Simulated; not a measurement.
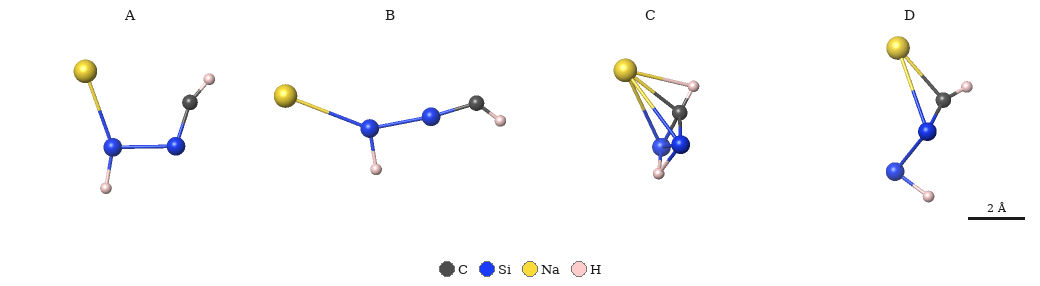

4 geometries from one relaxation of CH$_{2}$NaSi$_{2}$ (charge +1), in shuffled order. Style: ball-and-stick. Shown face on.

Computed with an electronic-structure code, RKS PBE0-D4/def2-TZVP. Settings: force threshold 0.005 eV/Å; at most 200 steps.

### Put them in the order of the run, from the start to the converged end.

B, A, D, C. They are steps 0, 17, 32, 49, at +82.7 kcal/mol, +67.5 kcal/mol, +55.5 kcal/mol relative to the last. The atom that moves furthest after the best rigid fit is the Na atom (3.03 Å). By element the largest moves are Na 3.03 Å, H 2.73 Å, C 2.09 Å, Si 1.84 Å. Among the contacts that change: H–Na 7.829 → 2.619 Å, C–Na 6.914 → 2.539 Å, C–Si 3.969 → 1.791 Å, Na–Si 5.320 → 3.460 Å. New bonds form: C–Na (6.91 → 2.54 Å), C–Si (3.97 → 1.79 Å). Bond angles that change, for instance: C–Si–Si 174.1° → 44.2°, Si–Si–H 91.9° → 40.8°, Si–C–H 126.5° → 132.7°. Over 48 accepted moves (49 points after the start) the energy falls by 82.7 kcal/mol. The largest force component goes from 1.5 to 0.004 eV/Å. The line search rejected the trial step at point 23 of the run.

Run time: the PBE0-D4/def2-TZVP relaxation behind this (6 atoms in its input) took 3.3 min on 2 threads of Arm Neoverse V1. The command was `dft run in.yaml --threads 2 --pin off --events-out ev --progress --plain --max-ram 4352MiB`. The host was shared, so the time is rough. The program was a development build.
